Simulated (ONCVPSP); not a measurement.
**Mn: generating and testing an ONCV potential**

Do these settings give a usable potential? It is generated, then checked for transferability, scattering, ghosts and hardness.

Method: ONCVPSP 4.0.1, PBE, scalar-relativistic.

## Step 1: The atom and the settings

Typed settings, in words:

| Item | Value |
| --- | --- |
| element | manganese (Mn, Z = 25) |
| type | optimised norm-conserving Vanderbilt (ONCV) |
| frozen core | [Ne] |
| valence charge | 15 |
| reference configuration | 3s2 3p6 3d5 4s1 4p1 |
| partial waves | 3s+4s: rc 1.35 bohr, ncon 4, nbas 8, qcut 6.8 1/bohr, 2 projectors; 3p+4p: rc 1.75 bohr, ncon 4, nbas 9, qcut 9.6 1/bohr, 2 projectors; 3d: rc 1.30 bohr, ncon 4, nbas 9, qcut 9.5 1/bohr, 2 projectors, debl 1.4 Ha |
| local potential | polynomial inside 1.20 bohr (lpopt 5, dvloc0 1 Ha) |
| core correction | not asked for |

The nodes and maxima of the atom's own shells, from an earlier all-electron run, set the scale for the radii.

All-electron outer shells of the reference configuration (PBE, scalar-relativistic, ld1.x):

```tsv
shell	level (eV)	outermost node (bohr)	outermost maximum (bohr)
2s	-745.50	0.08	0.23
2p	-631.74	–	0.19
3s	-87.51	0.34	0.74
3p	-56.22	0.31	0.75
3d	-8.33	–	0.76
4s	-6.09	1.05	2.47
4p	-2.12	1.16	3.30
```

## Step 2: Generating the potential

File Mn.dat:

```
# ATOM AND REFERENCE CONFIGURATION
# atsym  z   nc   nv     iexc    psfile
  Mn 25.00    3    5        4      upf
#
#   n    l    f
    1    0    2.00
    2    0    2.00
    2    1    6.00
    3    0    2.00
    3    1    6.00
    3    2    5.00
    4    0    1.00
    4    1    1.00
#
# PSEUDOPOTENTIAL AND OPTIMIZATION
# lmax
    2
#
#   l,   rc,      ep,       ncon, nbas, qcut
    0    1.35    0.00    4    8    6.80
    1    1.75    0.00    4    9    9.60
    2    1.30    0.00    4    9    9.50
#
# LOCAL POTENTIAL
# lloc, lpopt,  rc(5),   dvloc0
    4    5    1.20    1.00
#
# VANDERBILT-KLEINMAN-BYLANDER PROJECTORs
# l, nproj, debl
    0    2    3.30
    1    2    3.40
    2    2    1.40
#
# MODEL CORE CHARGE
# icmod, fcfact, rcfact
    0    0.00    0.00
#
# LOG DERIVATIVE ANALYSIS
# epsh1, epsh2, depsh
   -5.00    5.00    0.04
#
# OUTPUT GRID
# rlmax, drl
    6.00    0.01
#
# TEST CONFIGURATIONS
# ncnf
    4
# nvcnf
#   n    l    f
    5
    3    0    2.00
    3    1    6.00
    3    2    5.00
    4    0    2.00
    4    1    0.00
#
    5
    3    0    2.00
    3    1    6.00
    3    2    5.00
    4    0    1.00
    4    1    0.00
#
    5
    3    0    2.00
    3    1    6.00
    3    2    5.00
    4    0    0.00
    4    1    0.00
#
    5
    3    0    2.00
    3    1    5.00
    3    2    5.00
    4    0    2.00
    4    1    0.00
#
```

Run with:

```
$ oncvpsp.x < Mn.dat > Mn.out
```

Output in Mn.out (without the consistency checks and plot data):

```text
ONCVPSP  (Optimized Norm-Conservinng Vanderbilt PSeudopotential)
scalar-relativistic version 4.0.1

#   n    l    f        energy (Ha)
    1    0    2.00    -2.3634175E+02
    2    0    2.00    -2.7396502E+01
    2    1    6.00    -2.3216103E+01
    3    0    2.00    -3.2158033E+00
    3    1    6.00    -2.0662009E+00
    3    2    5.00    -3.0628458E-01
    4    0    1.00    -2.2393480E-01
    4    1    1.00    -7.7853657E-02

Reference configufation results
  iterations    33
  all-electron total energy (Ha)   -1.15815400D+03

Begin loop to  construct optimized pseudo wave functions
and semi-local pseudopoentials for all angular momenta

Calculating optimized projector #   1

 for l=   0

    Fraction of norm inside rc  0.926539
    Optimizing pswf for qcut=   6.79 a_B^-1,  ecut=  23.05 Ha
    Residual kinetic energy error=  3.14D-04 Ha

    Energy error per electron        Cutoff
         Ha          eV             Ha
         0.01000     0.27211        8.04
         0.00100     0.02721       19.26
         0.00010     0.00272       57.92
         0.00001     0.00027       99.80

Calculating optimized projector #   2

 for l=   0

    Fraction of norm inside rc  0.039229
    Optimizing pswf for qcut=   6.79 a_B^-1,  ecut=  23.05 Ha
    Residual kinetic energy error=  1.63D-04 Ha

    Energy error per electron        Cutoff
         Ha          eV             Ha
         0.01000     0.27211        6.25
         0.00100     0.02721       16.43
         0.00010     0.00272       25.15
         0.00001     0.00027       92.26

Calculating optimized projector #   1

 for l=   1

    Fraction of norm inside rc  0.972097
    Optimizing pswf for qcut=   9.60 a_B^-1,  ecut=  46.11 Ha
    Residual kinetic energy error=  4.81D-09 Ha

    Energy error per electron        Cutoff
         Ha          eV             Ha
         0.01000     0.27211       21.38
         0.00100     0.02721       27.16
         0.00010     0.00272       32.20
         0.00001     0.00027       36.40

Calculating optimized projector #   2

 for l=   1

    Fraction of norm inside rc  0.034340
    Optimizing pswf for qcut=   9.60 a_B^-1,  ecut=  46.11 Ha
    Residual kinetic energy error=  8.19D-10 Ha

    Energy error per electron        Cutoff
         Ha          eV             Ha
         0.01000     0.27211       13.21
         0.00100     0.02721       20.44
         0.00010     0.00272       26.72
         0.00001     0.00027       32.19

   Wellstate for l =  2  n =  4
     eigenvalue =   1.0937
     asymptotic potential =   1.5937
     half-point radius =  2.7508

Calculating optimized projector #   1

 for l=   2

    Fraction of norm inside rc  0.657097
    Optimizing pswf for qcut=   9.51 a_B^-1,  ecut=  45.24 Ha
    Residual kinetic energy error=  6.10D-04 Ha

    Energy error per electron        Cutoff
         Ha          eV             Ha
         0.01000     0.27211       36.69
         0.00100     0.02721       43.70
         0.00010     0.00272      147.57
         0.00001     0.00027      191.55

Calculating optimized projector #   2

 for l=   2

    Fraction of norm inside rc  0.142909
    Optimizing pswf for qcut=   9.51 a_B^-1,  ecut=  45.24 Ha
    Residual kinetic energy error=  7.56D-04 Ha

    Energy error per electron        Cutoff
         Ha          eV             Ha
         0.01000     0.27211       36.82
         0.00100     0.02721       44.37
         0.00010     0.00272       71.24
         0.00001     0.00027      180.66

Construct Vanderbilt / Kleinmman-Bylander projectors

B matrix Hermiticity error, ll=   0
   1   2    2.6510E-04

  Orthonormal projector coefficients -5.0625E+01  2.9326E+00

B matrix Hermiticity error, ll=   1
   1   2    1.0418E-04

  Orthonormal projector coefficients -1.2936E+00 -1.1440E-01

B matrix Hermiticity error, ll=   2
   1   2    1.5827E-04

  Orthonormal projector coefficients -9.3513E+00 -3.2531E+00

Pseudoatom total energy -103.168003

Diagnostic tests using Vanderbilt-Kleinman-Bylander pseudopotentials
  1 or more projectors used as specified by nproj input data

   l    rcore       rmatch      e in        delta e   norm test  slope test

   0   1.3510647   1.3920860  -3.2158033   0.0000458   0.9994787   0.9994830
   0   1.3510647   1.3920860  -0.2239348   0.0000091   1.0001223   1.0000795

   1   1.7578722   1.8112450  -2.0662009  -0.0000056   1.0001697   1.0001612
   1   1.7578722   1.8112450  -0.0778537   0.0000016   1.0000230   1.0000217

   2   1.3034317   1.3430067  -0.3062846  -0.0000036   1.0000923   1.0000951
   2   1.3034317   1.3430067   1.0937154   0.0000005   1.0002332   1.0002332

 Testing for bound ghosts
   n   l    E NL Schr. Eq   E Basis Diag.   E Cutoff

       0                      -31.010352    144.53  WARNING - GHOST(-)
   1   0       -3.215758       -3.215754    144.53
   2   0       -0.223926       -0.081145    144.53

   2   1       -2.066206       -2.066206    128.59
   3   1       -0.077852        0.012802    128.59

   3   2       -0.306288       -0.298109    260.74

 Testing for highly-localized positive-energy ghosts
       l    <radius>/rc     E Basis Diag.   E Cutoff

Test configuration 0

   n   l     f        eae           eps        diff
   1   0  2.0000 -236.34174798
   2   0  2.0000  -27.39650194
   2   1  6.0000  -23.21610281
   3   0  2.0000   -3.21580334   -3.21575753    4.58D-05
   3   1  6.0000   -2.06620089   -2.06620644   -5.55D-06
   3   2  5.0000   -0.30628458   -0.30628817   -3.59D-06
   4   0  1.0000   -0.22393480   -0.22392567    9.13D-06
   4   1  1.0000   -0.07785366   -0.07785208    1.58D-06

    Total energies and differences
      AE_ref= -1.15815400D+03  AE_tst= -1.15815400D+03  dif=  0.00D+00
      PS_ref= -1.03168003D+02  PS_tst= -1.03168003D+02  dif= -5.56D-12
      PSP excitation error=  5.56D-12

Test configuration 1

   n   l     f        eae           eps        diff
   1   0  2.0000 -236.28156533
   2   0  2.0000  -27.33959878
   2   1  6.0000  -23.15901013
   3   0  2.0000   -3.15601129   -3.15584635    1.65D-04
   3   1  6.0000   -2.00626481   -2.00607602    1.89D-04
   3   2  5.0000   -0.24883309   -0.24867888    1.54D-04
   4   0  2.0000   -0.18768735   -0.18770317   -1.58D-05

    Total energies and differences
      AE_ref= -1.15815400D+03  AE_tst= -1.15829576D+03  dif= -1.42D-01
      PS_ref= -1.03168003D+02  PS_tst= -1.03309783D+02  dif= -1.42D-01
      PSP excitation error=  1.65D-05

Test configuration 2

   n   l     f        eae           eps        diff
   1   0  2.0000 -236.58646210
   2   0  2.0000  -27.63769634
   2   1  6.0000  -23.45768062
   3   0  2.0000   -3.45823770   -3.45819510    4.26D-05
   3   1  6.0000   -2.30896586   -2.30895402    1.18D-05
   3   2  5.0000   -0.54785911   -0.54794538   -8.63D-05
   4   0  1.0000   -0.43650685   -0.43647796    2.89D-05

    Total energies and differences
      AE_ref= -1.15815400D+03  AE_tst= -1.15798646D+03  dif=  1.68D-01
      PS_ref= -1.03168003D+02  PS_tst= -1.03000460D+02  dif=  1.68D-01
      PSP excitation error= -9.79D-06

Test configuration 3

   n   l     f        eae           eps        diff
   1   0  2.0000 -236.94529016
   2   0  2.0000  -27.98656573
   2   1  6.0000  -23.80738106
   3   0  2.0000   -3.81096504   -3.81124985   -2.85D-04
   3   1  6.0000   -2.66172490   -2.66206460   -3.40D-04
   3   2  5.0000   -0.89366356   -0.89414808   -4.85D-04

    Total energies and differences
      AE_ref= -1.15815400D+03  AE_tst= -1.15741322D+03  dif=  7.41D-01
      PS_ref= -1.03168003D+02  PS_tst= -1.02427233D+02  dif=  7.41D-01
      PSP excitation error=  6.34D-06

Test configuration 4

   n   l     f        eae           eps        diff
   1   0  2.0000 -237.01245356
   2   0  2.0000  -27.98598383
   2   1  6.0000  -23.81480450
   3   0  2.0000   -3.73025592   -3.73731805   -7.06D-03
   3   1  5.0000   -2.57198420   -2.57290979   -9.26D-04
   3   2  5.0000   -0.77432209   -0.77390002    4.22D-04
   4   0  2.0000   -0.50289496   -0.50320311   -3.08D-04

    Total energies and differences
      AE_ref= -1.15815400D+03  AE_tst= -1.15601806D+03  dif=  2.14D+00
      PS_ref= -1.03168003D+02  PS_tst= -1.01031167D+02  dif=  2.14D+00
      PSP excitation error= -8.99D-04
```

Wall time 8.5 s (1 thread of AMD EPYC, shared host).

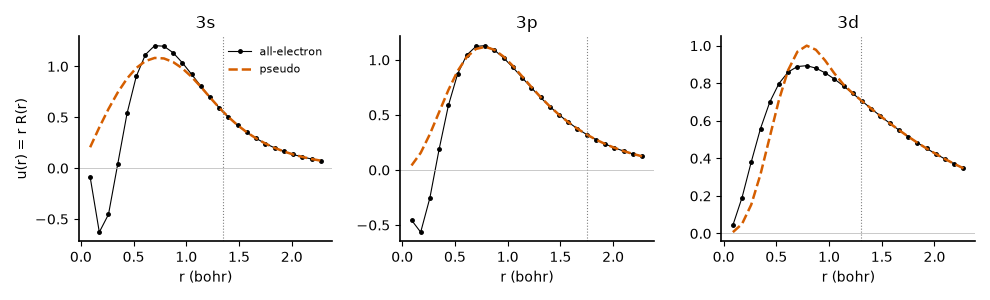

Bound waves of the atom and their pseudo partners (3s, 3p, 3d), with the matching radii dotted. The curves join 26 sampled radii, too few to resolve the innermost nodes.

## Step 3: The configuration tests of the same run

Excitation and ionisation energies from 3s2 3p6 3d5 4s1 4p1, with the error of the potential.

| valence configuration | charge | ΔE all-electron (eV) | error AE − PS (meV) |
| --- | --- | --- | --- |
| 3s2 3p6 3d5 4s2 4p0 | 0 | -3.858 | +0.4 |
| 3s2 3p6 3d5 4s1 4p0 | +1 | 4.559 | -0.3 |
| 3s2 3p6 3d5 4s0 4p0 | +2 | 20.158 | +0.2 |
| 3s2 3p5 3d5 4s2 4p0 | +1 | 58.122 | -24 |

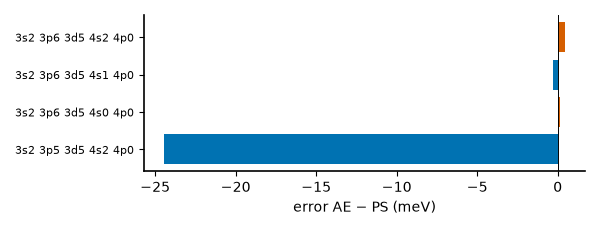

Error of the potential in each test configuration.

## Step 4: Scattering by logarithmic derivatives

Taken from the files of the generation run. The phase is arctan(r·R′/R) of the radial function R, unwrapped, with energies in Ha. A pole is an energy at which the radial function vanishes at the test radius. The pseudo phase is shifted by a multiple of π to meet the all-electron one at the reference energy. Levels narrower than the energy grid can be missing from the poles. The last column is the largest difference on the grid between −0.5 and +0.5 Ha.

| channel | radius (bohr) | reference (Ha) | poles AE | poles PS | window around the reference with phases within 0.05 rad (Ha) | largest difference near zero (rad) |
| --- | --- | --- | --- | --- | --- | --- |
| s | 1.37 | -0.22 | -2.50 | -2.50 | below 1.8 | 0.001 |
| p | 1.78 | -0.08 | -1.88, 4.54 | -1.88, 4.54 | the whole range | 0.000 |
| d | 1.32 | -0.31 | 0.88 | 0.88 | the whole range | 0.000 |

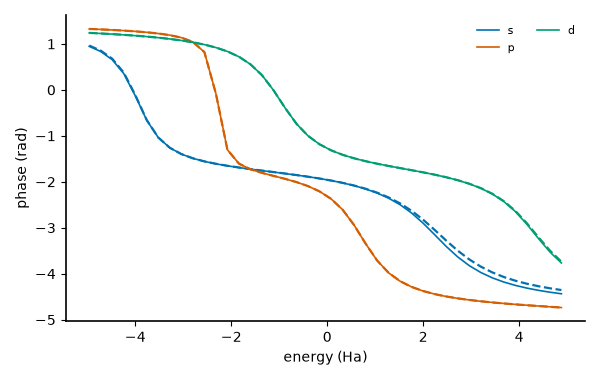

Phases by channel: all-electron solid, pseudo dashed.

## Step 5: Convergence and ghost test

From the same output: the cutoffs (Ha) at which the residual kinetic energy of the hardest occupied pseudo-wave falls to 1 and 0.1 mHa per electron are 44 Ha and 148 Ha.

The program's own ghost test: GHOST(-) flagged for s at -843.8 eV; no localised positive-energy state flagged.

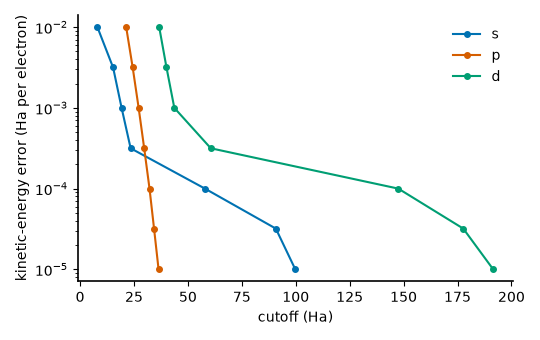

Convergence profile of the first projector's wave in each channel.

## Step 6: Outcome

```
                                                quantity                             value
  cutoffs for 1 and 0.1 mHa per electron, occupied waves                  44 Ha and 148 Ha
                                            bound ghosts                   s at -843.83 eV
                                          GHOST(+) flags                none at low energy
                            largest test error (AE − PS)  -24 meV, for 3s2 3p5 3d5 4s2 4p0
largest phase difference near zero energy, channels read                         0.001 rad
```

A bound ghost (s) makes it unfit for use: electrons can fall into a state that the atom doesn't have. The worst unpolarised test, 3s2 3p5 3d5 4s2 4p0, is off by 24 meV on 58.1 eV; by total energies transferability rates as good. Atomic tests can pass in spite of a ghost, since they solve only for the levels asked. The potential is hard: the looser tolerance needs 44 Ha. The tighter tolerance needs 148 Ha, and converged work needs a cutoff nearer that. At the looser tolerance the 3d wave is the slowest; 3p needs 27 Ha. Near zero energy the phases of the channels with partial waves agree within 0.001 rad.
